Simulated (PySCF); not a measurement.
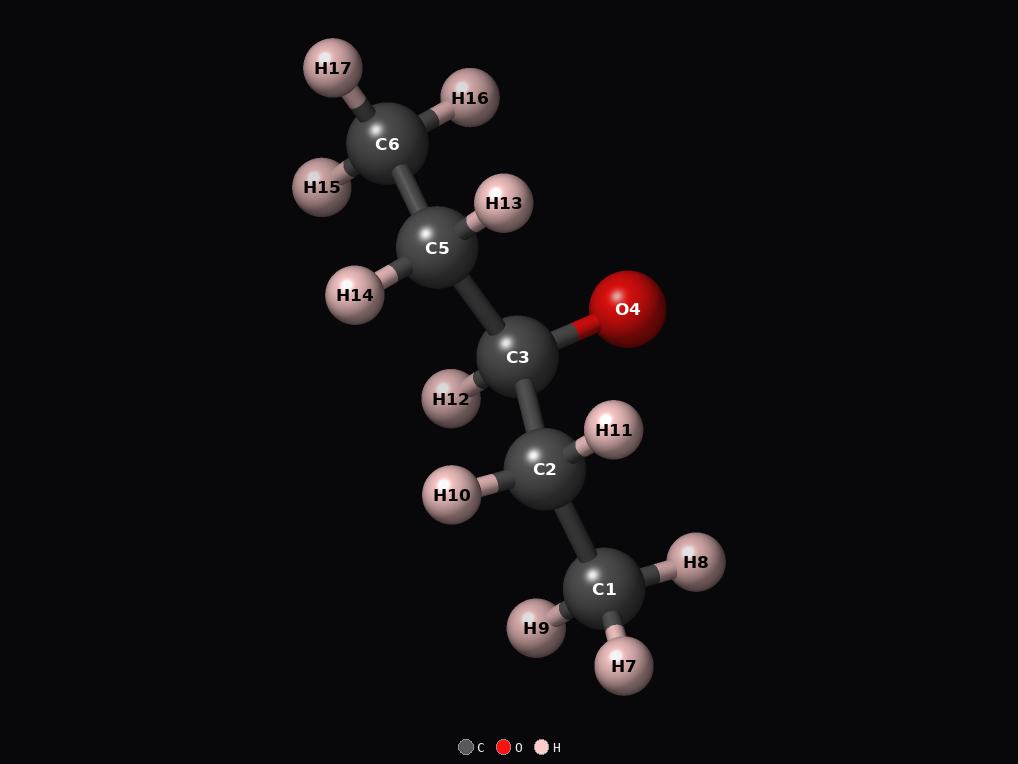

State: neutral, doublet. Computed geometry: GFN2-xTB optimisation. No frequency run is at hand to confirm it as a minimum. Properties computed with UKS B3LYP, pcH-1 on C H O, non-relativistic (PySCF 2.14.0).

Give the isotropic hyperfine couplings (Fermi-contact term alone) of C1, C2, C3, O4, C5, C6, H7, H8, H9, H10, H11, H12, H13, H14, H15, H16, H17.

```tsv
atom	isotope	a_iso (MHz)
C1	13C	−5.5
C2	13C	67.1
C3	13C	−43.3
O4	17O	−45.4
C5	13C	68.2
C6	13C	−5.5
H7	1H	9.2
H8	1H	−0.7
H9	1H	2.9
H10	1H	6.7
H11	1H	−8.2
H12	1H	−4.5
H13	1H	−8.3
H14	1H	6.9
H15	1H	2.9
H16	1H	−0.7
H17	1H	9.5
```

The run warned: orbitally degenerate or nearly so: second-order g, spin-orbit hyperfine and D do not apply.

Time and hardware: the PySCF run behind this (17 atoms in its input) took 48 s (wall time) on one thread of Arm Neoverse V1, with a peak memory of 1 GiB. The host was shared with other jobs, which can slow a run.
